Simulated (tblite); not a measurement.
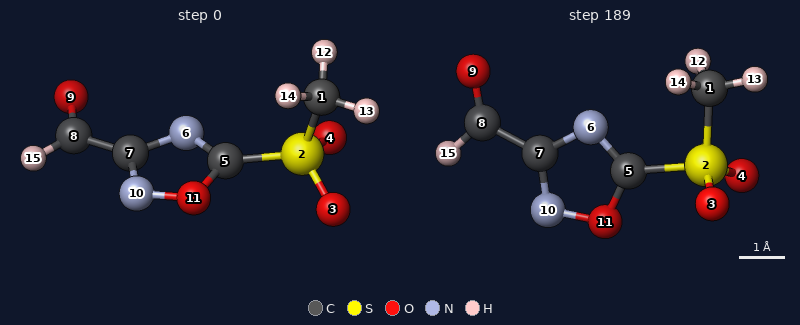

The structure of C4H4N2O4S before (left) and after (right) a relaxation, at one scale.

A ball-and-stick model, seen at a tilt.

These are results of tblite, GFN2-xTB geometry optimisation, gas phase, not measurements. 

**Summarise the run.**

O9 moves most after the best rigid fit: 1.70 Å. By element the largest moves are O 1.70 Å, N 1.30 Å, H 0.99 Å, C 0.56 Å, S 0.44 Å. Some distances before and after: S2–O4 1.518 → 1.429 Å, S2–C5 1.735 → 1.820 Å, C8–O9 1.272 → 1.195 Å, S2–O3 1.487 → 1.429 Å. Among the angles between lasting bonds that change: O3–S2–O4 105.7° → 119.2°, C1–S2–C5 110.8° → 101.0°, O3–S2–C5 114.2° → 106.6°. Among other motions, torsion angles change about S2–C5 by about 90°, C1–S2 by about 30°. After 189 geometry steps the energy has fallen by 1.466 eV.

Timing: the GFN2-xTB geometry optimisation behind this (15 atoms in its input) took 1.5 s on one thread of Arm Neoverse V1, with a peak memory of 0.18 GiB. The host was shared, so the time is rough.
